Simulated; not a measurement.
# AlF2H2N: molecular dynamics

Aim: follow the molecule's vibrations and see whether its bonds hold. The start is relaxed first. Runs: 40 steps of 2 fs under a Langevin thermostat at 100 K; 250 steps of 0.5 fs under a Langevin thermostat at 200 K.

Method: RKS r2SCANh-D4/6-31G.

## 1. The system as given

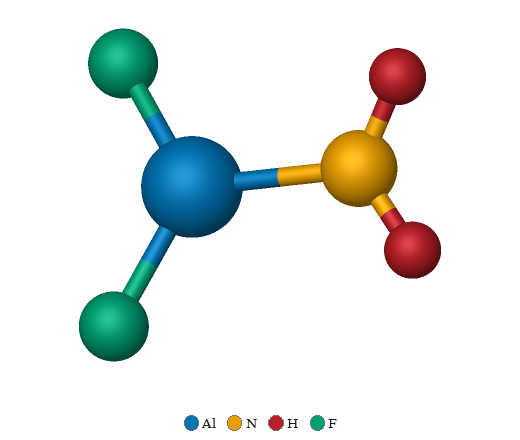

The starting structure, seen from a chosen angle (aluminium blue, nitrogen amber, hydrogen red, fluorine teal).

Coordinates:

```xyz
6

Al    0.0000    0.0000    0.0000
N     0.0000    0.0000    1.9200
H    -0.8770   -0.2713    2.4500
H     0.8770    0.2713    2.4500
F     1.4635    0.0000   -0.8450
F    -1.4635    0.0000   -0.8450
```

## 2. Relaxing the start

input.yaml reads:

```yaml
crystal:
  periodic: [false, false, false]
  atoms:
    - { symbol: Al, position_ang: [0.0, 0.0, 0.0] }
    - { symbol: "N", position_ang: [0.0, 0.0, 1.92] }
    - { symbol: H, position_ang: [-0.877, -0.2713, 2.45] }
    - { symbol: H, position_ang: [0.877, 0.2713, 2.45] }
    - { symbol: F, position_ang: [1.4635, 0.0, -0.845] }
    - { symbol: F, position_ang: [-1.4635, 0.0, -0.845] }
basis:
  gaussian: { orbitals: "6-31G" }
hamiltonian:
  xc: r2scanh
  dispersion: d4
relax:
  f_tol: 0.02
  max_steps: 40
output:
  orbitals: {}
```

Started as:

```sh
$ dft run input.yaml --threads 1 --pin off --max-ram 2048MiB --backend cpu --events-out ev --progress --plain --runs-dir out
```

The log of the run, shortened:

```text
Warning: RAYON_NUM_THREADS=1 ignored (pool sized by the plan → 1); use --threads N
[...]
Functional definition: r2SCANh
[...]
543 factors; integrals over basis functions are off by at most 1.7e-4 eV
[...]
mean field -13550.85173576 eV, -497.9846161919 hartree, gradient 4.1e-6 eV, S^2 0.000000; 0 other end points of the search recorded, 0 dependent functions left out
[...]
reference -13550.85174940 eV, -497.9846166934 hartree; 20, 20 occupied and 24, 24 virtual orbitals, 543 factors
relax step   1: F+E_penalty+E_count = -13550.87231182 eV  Δ(F+E_penalty+E_count) = +0.000e0 eV  max|allowed force component| = 3.095e0 eV/Å  Δτ_max = 0.0000 Å  (24 SCF iters, accepted)
[...]
relax step   5: F+E_penalty+E_count = -13551.31697772 eV  Δ(F+E_penalty+E_count) = -1.061e-3 eV  max|allowed force component| = 6.916e-2 eV/Å  Δτ_max = 0.0149 Å  (24 SCF iters, accepted)
[...]
relax step   6: F+E_penalty+E_count = -13551.31718430 eV  Δ(F+E_penalty+E_count) = -2.066e-4 eV  max|allowed force component| = 1.769e-2 eV/Å  Δτ_max = 0.0084 Å  (21 SCF iters, accepted)
543 factors; integrals over basis functions are off by at most 1.6e-4 eV
[...]
mean field -13551.29632856 eV, -498.0009546759 hartree, gradient 1.2e-5 eV, S^2 0.000000; 1 other end points of the search recorded, 0 dependent functions left out
[...]
reference -13551.29634263 eV, -498.0009551930 hartree; 20, 20 occupied and 24, 24 virtual orbitals, 543 factors
Total energy: -13551.31719837 eV, -498.0017216275 hartree
Atom 0 at     0.000000     0.000000     0.079097 Å, force    -0.000000     0.000000     0.017689 eV/Å
Atom 1 at    -0.000000     0.000000     1.842117 Å, force    -0.000000     0.000000    -0.002220 eV/Å
Atom 2 at    -0.831188    -0.069050     2.409435 Å, force    -0.000665     0.001079    -0.005177 eV/Å
Atom 3 at     0.831188     0.069050     2.409435 Å, force     0.000665    -0.001079    -0.005177 eV/Å
Atom 4 at     1.438427     0.114910    -0.805042 Å, force    -0.000319     0.000630    -0.002558 eV/Å
Atom 5 at    -1.438427    -0.114910    -0.805042 Å, force     0.000319    -0.000630    -0.002558 eV/Å
Dipole moment:    -0.000000    -0.000000     0.705385 e Å
```

It took 9.1 s on 1 thread of Intel Xeon 6975P-C (Granite Rapids), shared host; peak memory 0.15 GiB.

Relaxation path:

| step | energy from step 1 (eV) | largest force component (eV/Å) |
| --- | --- | --- |
| 1 | 0.0000 | 3.0947 |
| 2 | -0.3735 | 1.3031 |
| 3 | -0.4361 | 0.5083 |
| 4 | -0.4436 | 0.1018 |
| 5 | -0.4447 | 0.0692 |
| 6 | -0.4449 | 0.0177 |

Step 1 is the start.

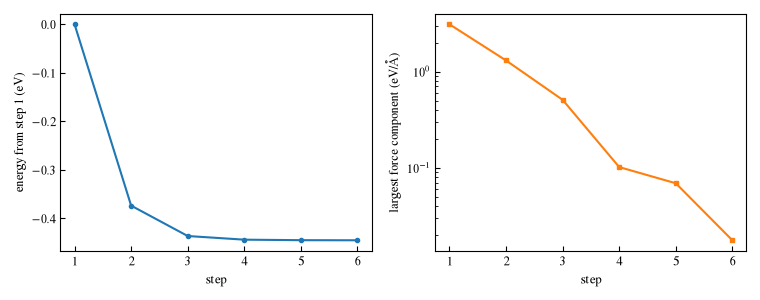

Energy and largest force along the relaxation.

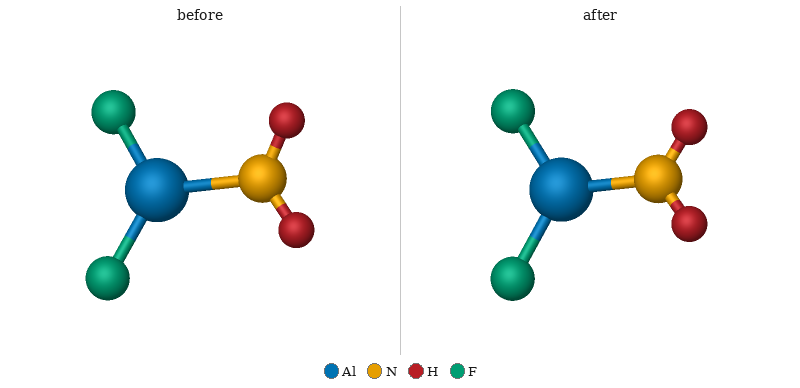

Before and after, at one scale.

After: Bond lengths: Al1–N2 1.763 Å, N2–H3 1.009 Å, N2–H4 1.009 Å, Al1–F5 1.692 Å, Al1–F6 1.692 Å. Angles: Al1–N2–H3 124.2°, Al1–N2–H4 124.2°, H3–N2–H4 111.6°, N2–Al1–F5 121.5°, N2–Al1–F6 121.5°, F5–Al1–F6 117.0°.

## 3. Run 1

40 steps of 2 fs under a Langevin thermostat at 100 K, from the relaxed start.

input.yaml reads:

```yaml
crystal:
  periodic: [false, false, false]
  atoms:
    - { symbol: Al, position_ang: [0.0, 0.0, 0.079097] }
    - { symbol: "N", position_ang: [0.0, 0.0, 1.842117] }
    - { symbol: H, position_ang: [-0.831188, -0.06905, 2.409435] }
    - { symbol: H, position_ang: [0.831188, 0.06905, 2.409435] }
    - { symbol: F, position_ang: [1.438427, 0.11491, -0.805042] }
    - { symbol: F, position_ang: [-1.438427, -0.11491, -0.805042] }
basis:
  gaussian: { orbitals: "6-31G" }
hamiltonian:
  xc: r2scanh
  dispersion: d4
md:
  timestep: 2.0
  n_steps: 40
  ensemble: nvt_langevin
  temperature: 100.0
  initial_velocities: maxwell_boltzmann
  seed: 4575
  friction: 0.001
```

Started as:

```sh
$ dft run input.yaml --threads 1 --pin off --max-ram 2048MiB --backend cpu --events-out ev --progress --plain --runs-dir out
```

The log of the run, shortened:

```text
Warning: RAYON_NUM_THREADS=1 ignored (pool sized by the plan → 1); use --threads N
[...]
[... 1 set-up line as earlier in the session ...]
[...]
545 factors; integrals over basis functions are off by at most 1.6e-4 eV
[...]
mean field -13551.29633420 eV, -498.0009548831 hartree, gradient 1.1e-6 eV, S^2 0.000000; 0 other end points of the search recorded, 0 dependent functions left out
[...]
reference -13551.29634827 eV, -498.0009554002 hartree; 20, 20 occupied and 24, 24 virtual orbitals, 545 factors
md step     0: t =     0.00 fs  T =    83.3 K  F+E_penalty+E_count = -13551.31718994 eV  E_kin = 0.064630 eV  (25 SCF iters)
[...]
md step    10: t =    20.00 fs  T =    58.3 K  F+E_penalty+E_count = -13551.29409061 eV  E_kin = 0.045244 eV  (23 SCF iters, 3 dispersion substeps)
[...]
md step    20: t =    40.00 fs  T =    43.8 K  F+E_penalty+E_count = -13551.27394838 eV  E_kin = 0.033951 eV  (22 SCF iters, 3 dispersion substeps)
[...]
md step    39: t =    78.00 fs  T =    71.1 K  F+E_penalty+E_count = -13551.26996432 eV  E_kin = 0.055133 eV  (22 SCF iters, 3 dispersion substeps)
[...]
md step    40: t =    80.00 fs  T =    87.1 K  F+E_penalty+E_count = -13551.29345256 eV  E_kin = 0.067562 eV  (23 SCF iters, 3 dispersion substeps)
Total energy: -13551.29346665 eV, -498.0008495026 hartree
Atom 0 at    -0.024914     0.007796     0.053160 Å, force     0.269641    -0.014202    -0.686725 eV/Å
Atom 1 at     0.117717    -0.077879     1.789716 Å, force    -0.116577    -0.215225     0.330610 eV/Å
Atom 2 at    -0.628031    -0.353013     2.410270 Å, force     0.009086     0.143319     0.060561 eV/Å
Atom 3 at     0.989163     0.043171     2.274759 Å, force     0.127987     0.028349     0.173991 eV/Å
Atom 4 at     1.378950     0.129001    -0.908002 Å, force    -0.335886     0.048637     0.132717 eV/Å
Atom 5 at    -1.520158    -0.085600    -0.735568 Å, force     0.045749     0.009121    -0.011155 eV/Å
Dipole moment:     0.039758    -0.040956     0.695303 e Å
```

Run time: 47 s. Hardware: 1 thread of Intel Xeon 6975P-C (Granite Rapids), shared host; peak memory 0.13 GiB.

## 4. Frames and traces

The trajectory, every 2 steps (energies from step 0):

| time (fs) | T (K) | potential energy change (meV/atom) |
| --- | --- | --- |
| 0.0 | 83 | 0.0 |
| 4.0 | 77 | 1.5 |
| 8.0 | 61 | 3.5 |
| 12.0 | 51 | 4.4 |
| 16.0 | 54 | 4.1 |
| 20.0 | 58 | 3.8 |
| 24.0 | 53 | 5.2 |
| 28.0 | 42 | 7.2 |
| 32.0 | 43 | 6.8 |
| 36.0 | 42 | 7.3 |
| 40.0 | 44 | 7.2 |
| 44.0 | 41 | 7.9 |
| 48.0 | 54 | 6.4 |
| 52.0 | 69 | 4.5 |
| 56.0 | 70 | 4.4 |
| 60.0 | 69 | 4.6 |
| 64.0 | 75 | 4.0 |
| 68.0 | 88 | 3.0 |
| 72.0 | 99 | 1.8 |
| 76.0 | 87 | 3.2 |
| 80.0 | 87 | 4.0 |

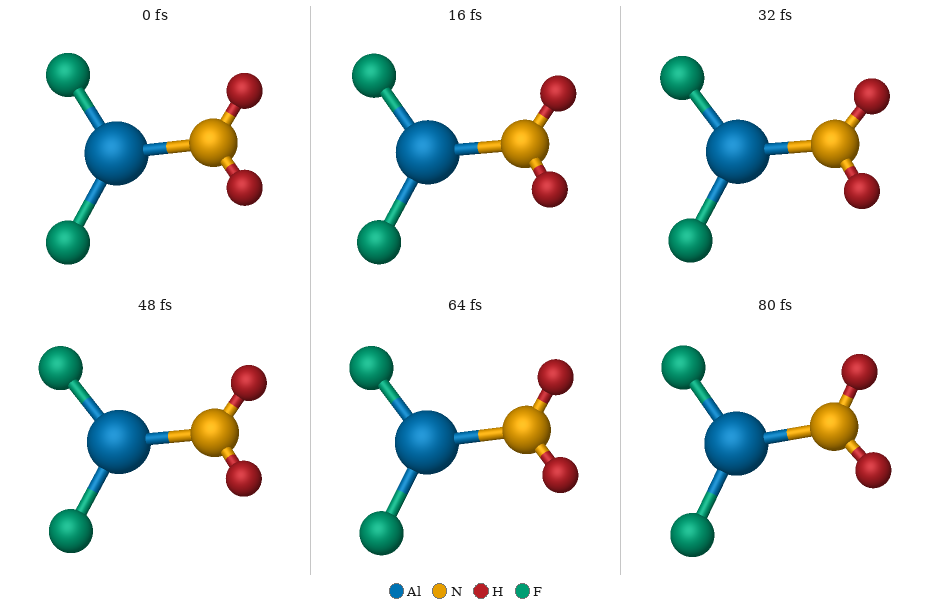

Six frames of the run, seen from a chosen angle. Sticks join atoms within a bonding distance in each frame.

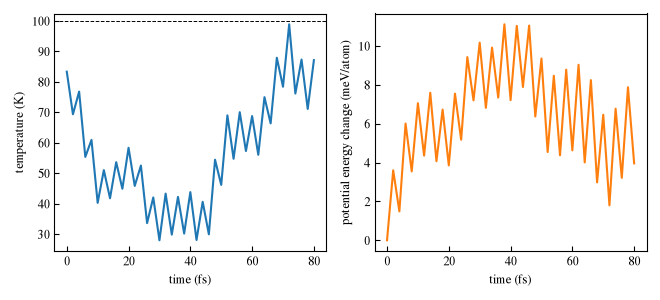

Traces against time; each panel has its own scale. The dashed line is the set temperature.

[end of part 1 of 2]
